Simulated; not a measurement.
**CuC18 (slab): density, localisation and related maps**

Input file:

```
crystal:
  lattice:
    - [7.398, 0.0, 0.0]
    - [-3.699, 6.406856, 0.0]
    - [0.0, 0.0, 13.0]
  atoms:
    - { symbol: C, position: [0.0, 0.0, 0.0769231] }
    - { symbol: C, position: [0.2222222, 0.1111111, 0.0769231] }
    - { symbol: C, position: [0.0, 0.3333333, 0.0769231] }
    - { symbol: C, position: [0.2222222, 0.4444444, 0.0769231] }
    - { symbol: C, position: [0.0, 0.6666667, 0.0769231] }
    - { symbol: C, position: [0.2222222, 0.7777778, 0.0769231] }
    - { symbol: C, position: [0.3333333, 0.0, 0.0769231] }
    - { symbol: C, position: [0.5555556, 0.1111111, 0.0769231] }
    - { symbol: C, position: [0.3333333, 0.3333333, 0.0769231] }
    - { symbol: C, position: [0.5555556, 0.4444444, 0.0769231] }
    - { symbol: C, position: [0.3333333, 0.6666667, 0.0769231] }
    - { symbol: C, position: [0.5555556, 0.7777778, 0.0769231] }
    - { symbol: C, position: [0.6666667, 0.0, 0.0769231] }
    - { symbol: C, position: [0.8888889, 0.1111111, 0.0769231] }
    - { symbol: C, position: [0.6666667, 0.3333333, 0.0769231] }
    - { symbol: C, position: [0.8888889, 0.4444444, 0.0769231] }
    - { symbol: C, position: [0.6666667, 0.6666667, 0.0769231] }
    - { symbol: C, position: [0.8888889, 0.7777778, 0.0769231] }
    - { symbol: Cu, position: [0.8339301, 0.0250846, 0.2353846], spin: 1.0 }
magnetization:
  spin_polarized: true
basis:
  ecutwfc: 420.0
kpoints:
  mp_grid: { grid: [2, 2, 1] }
hamiltonian:
  xc: pbe
scf:
  occupations: { method: gaussian, width: 0.02 }
  lower_state_search: "off"
relax:
  f_tol: 0.03
  max_steps: 60
  adjacent_minimum: "off"
output:
  write_density: true
  write_potential: true
  elf: true
  volumetric_format: npy
```

Run with:

```sh
dft run input.yaml --threads 2 --pin off --max-ram 5120MiB --backend cpu --events-out ev --progress --plain --runs-dir out
```

The fields are those of the relaxed geometry.

Spin-polarised.

These are results of DFT PBE, scalar-relativistic, plane waves, PAW, not measurements.

The density is the valence pseudo-density of a PAW calculation; it isn't the true density close to the nuclei.

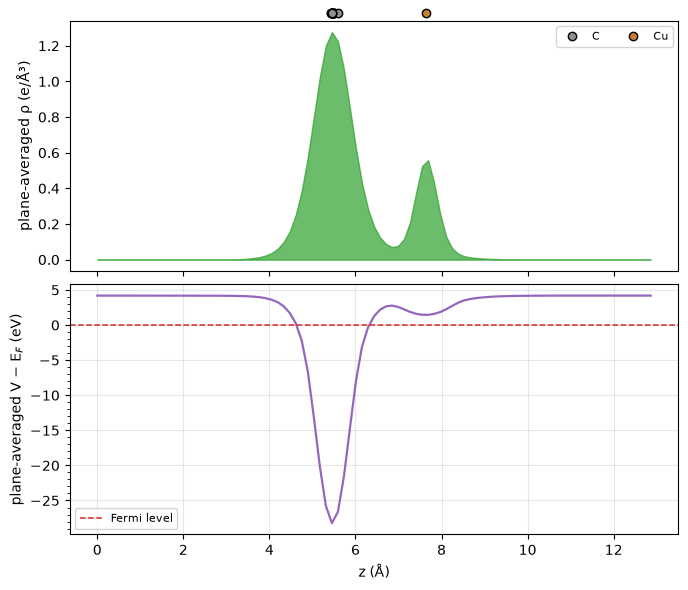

Figure 1. Plane average of the electrostatic potential (local pseudopotential plus Hartree) felt by an electron and of the valence pseudo-density across the slab. Circles mark the heights of the atoms.

How far above the Fermi level of the calculation is the vacuum level?

4.2 eV.

How thick is the slab, and how wide the vacuum?

The outermost nuclei are 2.2 Å apart, in 2 atomic planes; the rest of the cell's height, 10.8 Å, is vacuum.

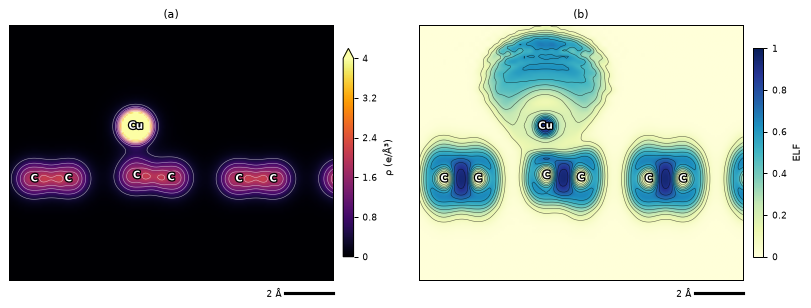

Figure 2. (a) valence charge density (pseudo); (b) ELF on the (110) plane of the calculation cell, a cut from vacuum to vacuum.

Read the bonding off the picture.

- The plane passes through C and Cu nuclei.
- C–C (1.44 Å): ρ at the midpoint is about 2 e/Å³; the ELF peaks at about 0.95 between the atoms, as expected for localised, covalent bonding.
- Cu–C (2.05 Å): the density is about 0.59 e/Å³ at the midpoint; the ELF peaks at about 0.70 in the valence shell of C, 0.7 Å from its nucleus, and is about 0.30 at the midpoint.
- The density dies away to nearly zero in the vacuum.
- The features right at Cu lie inside the PAW spheres, where the map follows smoothed inner orbitals and isn't to be read closely.

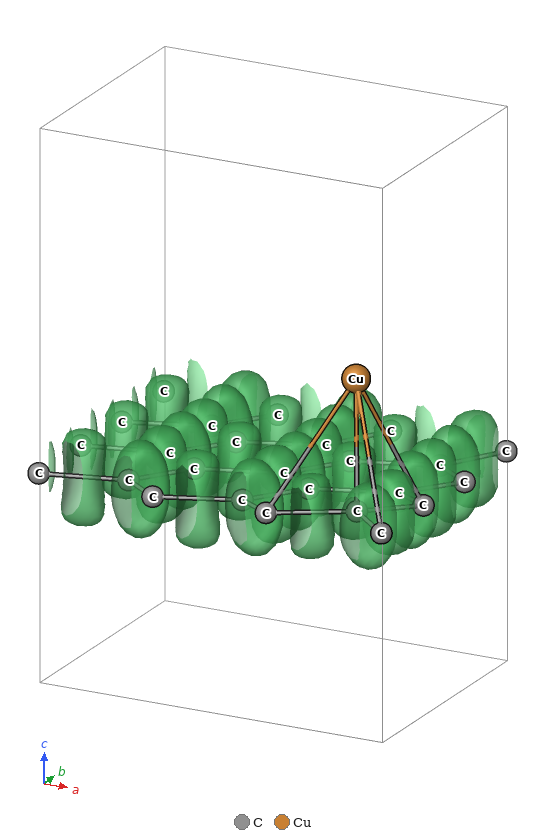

Figure 3. Isosurface of the electron localisation function at 0.75 (green), seen slightly off an axis. Core shells and regions of very low density are left out. Sticks mark near contacts.

Describe the localisation domains.

At this value the surface marks out 27 regions between bonded C–C atoms (shared pairs), counted in one cell of 19 atoms. Counts are for one cell; the picture repeats the cell along the surface. Profiles from the grid: C–C (1.42 Å): the ELF peaks at about 0.95 between the atoms; localised, covalent bonding.

The PBE relaxation behind this (19 atoms in its input) took 3.2 min of wall time on 2 threads of Arm Neoverse V1, with a peak memory of 1.1 GiB. The host was shared with other jobs. The program was a development build.
